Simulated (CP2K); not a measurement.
# Two attempts at GaIClF (SMILES [F][Ga]([Cl])[I])

Wanted: energy and gradient of GaIClF, GFN0-xTB.

Program for the calculation: CP2K 2026.2.

2 further runs of the same task are left out: 2 set aside as unsound or not needed.

### 1 Starting point

GaIClF has 4 atoms, charge 0, and is taken as a singlet. SMILES: `[F][Ga]([Cl])[I]`. Geometry: a GFN2-xTB relaxation, a rough one for these elements and not checked as a minimum.

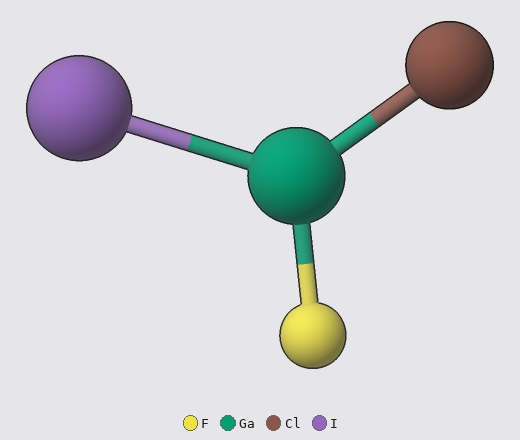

The structure, seen from a chosen angle (fluorine yellow, gallium teal, chlorine brown, iodine purple).

### 2 Try one

The input, molecule.xyz:

```xyz
4

F     -1.161120    -0.656730     1.246620
Ga     0.043700    -0.081730     0.104610
Cl     2.030170    -0.619030     0.331620
I     -0.912750     1.357490    -1.682850
```

The input, mol.inp:

```
&GLOBAL
  PROJECT_NAME mol
  RUN_TYPE ENERGY_FORCE
  PRINT_LEVEL MEDIUM
&END GLOBAL
&FORCE_EVAL
  METHOD QS
  &DFT
    CHARGE -4
    &QS
      METHOD XTB
      EPS_DEFAULT 1.0E-10
      &XTB
        GFN_TYPE 0
        CHECK_ATOMIC_CHARGES F
      &END XTB
    &END QS
    &POISSON
      PERIODIC NONE
      POISSON_SOLVER ANALYTIC
    &END POISSON
    &SCF
      SCF_GUESS ATOMIC
      EPS_SCF 1.0E-07
      MAX_SCF 54
      ADDED_MOS 2
      &DIAGONALIZATION
        ALGORITHM STANDARD
      &END DIAGONALIZATION
      &MIXING
        METHOD DIRECT_P_MIXING
        ALPHA 0.4
      &END MIXING
      &SMEAR ON
        METHOD FERMI_DIRAC
        ELECTRONIC_TEMPERATURE [K] 300
      &END SMEAR
    &END SCF
    &PRINT
      &MOMENTS
        PERIODIC F
        REFERENCE COM
        MAX_MOMENT 1
      &END MOMENTS
      &MO ON
        ENERGIES T
        OCCUPATION_NUMBERS T
        NDIGITS 6
        &EACH
          QS_SCF 0
        &END EACH
        ADD_LAST NUMERIC
      &END MO
      &HIRSHFELD OFF
      &END HIRSHFELD
    &END PRINT
  &END DFT
  &SUBSYS
    &CELL
      ABC 19.2 18 18.9
      PERIODIC NONE
    &END CELL
    &TOPOLOGY
      COORD_FILE_NAME molecule.xyz
      COORD_FILE_FORMAT XYZ
      &CENTER_COORDINATES
      &END CENTER_COORDINATES
    &END TOPOLOGY
  &END SUBSYS
  &PRINT
    &FORCES ON
    &END FORCES
  &END PRINT
&END FORCE_EVAL
```

On the command line:

```bash
$ OMP_NUM_THREADS=1 cp2k.psmp mol.inp > mol.out
```

Standard output:

```text
CP2K| version string:                                       CP2K version 2026.2
[...]
 GLOBAL| Method name                                                        CP2K
[...]
 GLOBAL| Run type                                                   ENERGY_FORCE
[...]
                             - Atoms:                                          4
[...]
                             - Spherical basis functions:                     31
[...]
 Number of electrons:                                                         28
[...]
  Fermi energy:                                                -0.11371664733892
[...]
 TB_DIPOLE| Moment [Debye]         -1.90195630       5.55619186      -7.38291891
 TB_DIPOLE| Derivative [a.u.]       0.00000000       0.00000000       0.00000000
[...]
 ENERGY| Total FORCE_EVAL ( QS ) energy [hartree]            -15.985496084189744
 FORCES| Atomic forces [hartree/bohr]
 FORCES|   Atom     x               y               z               |f|
 FORCES|      1 -1.17224290E-01 -5.21508719E-02  1.05753404E-01   1.66267947E-01
 FORCES|      2  7.92072177E-04 -4.53918546E-03  6.24143064E-03   7.75803064E-03
 FORCES|      3  1.81578219E-01 -4.50330441E-02  1.49820544E-02   1.87678147E-01
 FORCES|      4 -6.51460011E-02  1.01723101E-01 -1.26976889E-01   1.75256159E-01
 FORCES| Sum    -4.16333634E-17  0.00000000E+00  0.00000000E+00
 FORCES| Total atomic force                                       4.16333634E-17
[...]
```

It took 1.1 s on 1 thread of Intel Xeon Platinum 8375C at 2.90GHz (Ice Lake), shared host; peak memory 0.19 GiB.

### 3 Diagnosis

The run finished; that doesn't make the result usable.

The fault: the charge typed isn't that of the species meant. To mend it: charge 0 in place of -4.

### 4 Try two

molecule.xyz is that of step 2.

The input, molecule.inp:

```
&force_eval
    method Quickstep
    &dft
        &qs
            method XTB
            eps_default 1.0E-10
            &xtb
                gfn_type 0
                check_atomic_charges F
            &end xtb
        &end qs
        ! no periodic images
        &poisson
            periodic NONE
            poisson_solver ANALYTIC
        &end poisson
        ! self-consistent field
        &scf
            scf_guess ATOMIC
            eps_scf 1.0E-07
            max_scf 150
            added_mos 2
            &diagonalization
                algorithm STANDARD
            &end diagonalization
            &mixing
                method DIRECT_P_MIXING
                alpha 0.4
            &end mixing
            &smear ON
                method FERMI_DIRAC
                electronic_temperature [K] 300
            &end smear
        &end scf
        &print
            &moments
                periodic F
                reference COM
                max_moment 1
            &end moments
            &mo ON
                energies T
                occupation_numbers T
                ndigits 6
                &each
                    qs_scf 0
                &end each
                add_last NUMERIC
            &end mo
            &hirshfeld OFF
            &end hirshfeld
        &end print
    &end dft
    ! atoms, cell and kinds
    &subsys
        &cell
            abc 19.2 18 18.9
            periodic NONE
        &end cell
        &topology
            coord_file_name molecule.xyz
            coord_file_format XYZ
            &center_coordinates
            &end center_coordinates
        &end topology
    &end subsys
    ! extra output
    &print
        &forces ON
        &end forces
    &end print
&end force_eval

&global
    project_name molecule
    run_type ENERGY_FORCE
    print_level MEDIUM
&end global
```

On the command line:

```bash
$ OMP_NUM_THREADS=1 cp2k.psmp -i molecule.inp > molecule.out 2>&1
```

Standard output:

```text
CP2K| version string:                                       CP2K version 2026.2
[...]
 GLOBAL| Method name                                                        CP2K
[...]
 GLOBAL| Run type                                                   ENERGY_FORCE
[...]
                             - Atoms:                                          4
[...]
                             - Spherical basis functions:                     31
[...]
 Number of electrons:                                                         24
[...]
  Fermi energy:                                                -0.27586713589400
[...]
 TB_DIPOLE| Moment [Debye]          0.54922419      -0.07412277      -0.04044981
 TB_DIPOLE| Derivative [a.u.]       0.00000000       0.00000000       0.00000000
[...]
 ENERGY| Total FORCE_EVAL ( QS ) energy [hartree]            -13.015967191977508
 FORCES| Atomic forces [hartree/bohr]
 FORCES|   Atom     x               y               z               |f|
 FORCES|      1 -4.72910755E-04 -1.24993100E-03  1.90547873E-03   2.32740656E-03
 FORCES|      2 -6.57532971E-04  2.22411744E-03 -2.98820537E-03   3.78264713E-03
 FORCES|      3  2.11406705E-03 -1.60293769E-03  1.70897125E-03   3.15583134E-03
 FORCES|      4 -9.83623322E-04  6.28751251E-04 -6.26244614E-04   1.32477368E-03
 FORCES| Sum    -4.55364912E-18 -1.32272665E-17 -2.88397778E-17
 FORCES| Total atomic force                                       3.20535346E-17
[...]
```

Wall time 1.1 s (1 thread of Intel Xeon Platinum 8375C at 2.90GHz (Ice Lake), shared host); peak memory 0.19 GiB.

### 5 What came out

At GFN0-xTB:

| quantity | value |
| --- | --- |
| total energy | -13.01597 Eh |
| dipole moment (from atomic charges alone) | 0.56 D |
| HOMO energy | -11.73 eV |
| LUMO energy | -6.61 eV |
| HOMO–LUMO gap | 5.12 eV |
| dispersion energy | -2.83 kJ/mol |
| largest force on an atom | 0.195 eV/Å |

The dipole comes from point charges on the atoms alone, without atomic dipoles, so it is partial.
